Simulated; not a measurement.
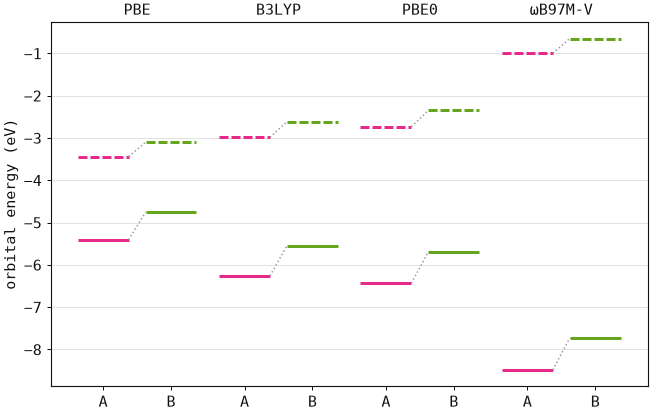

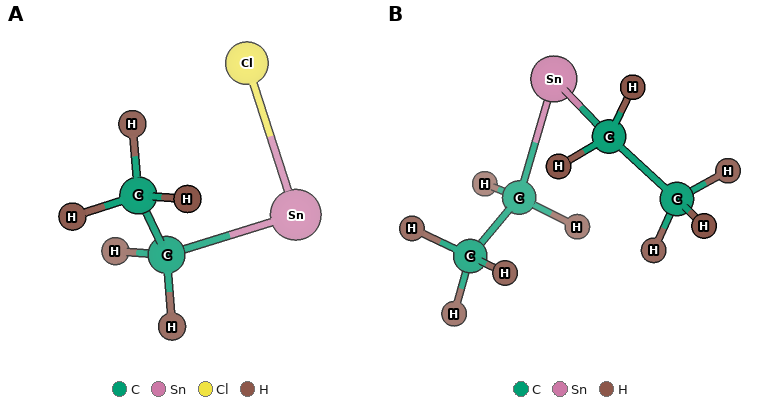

One change: A, C₂H₅ClSn (SMILES C[CH2][Sn][Cl]), becomes B, C₄H₁₀Sn (SMILES C[CH2][Sn][CH2]C). Cl on Sn is replaced by C₂H₅. HOMO (solid) and LUMO (dashed) computed in def2-TZVPP at PBE0-D4/def2-TZVP geometries, both minima by their frequencies, gas phase.

> What does the change do to HOMO and LUMO?

PBE: the HOMO rises by 0.65 eV, the LUMO rises by 0.34 eV, and the separation goes from 1.97 to 1.65 eV. B3LYP: the HOMO rises by 0.71 eV, the LUMO rises by 0.37 eV, and the separation goes from 3.28 to 2.93 eV. PBE0: the HOMO rises by 0.74 eV, the LUMO rises by 0.39 eV, and the separation goes from 3.70 to 3.35 eV. ωB97M-V: the HOMO rises by 0.76 eV, the LUMO rises by 0.35 eV, and the separation goes from 7.49 to 7.08 eV.

> Do the functionals agree on the effect?

They agree on the direction for both levels; the HOMO shift lies between 0.65 and 0.76 eV and the LUMO shift between 0.34 and 0.39 eV, while the separations themselves differ by up to 5.5 eV between functionals.

Known limits of this run: core potentials past krypton; spin-orbit coupling is left out, and with Sn it can shift these values; one conformer of each flexible molecule.
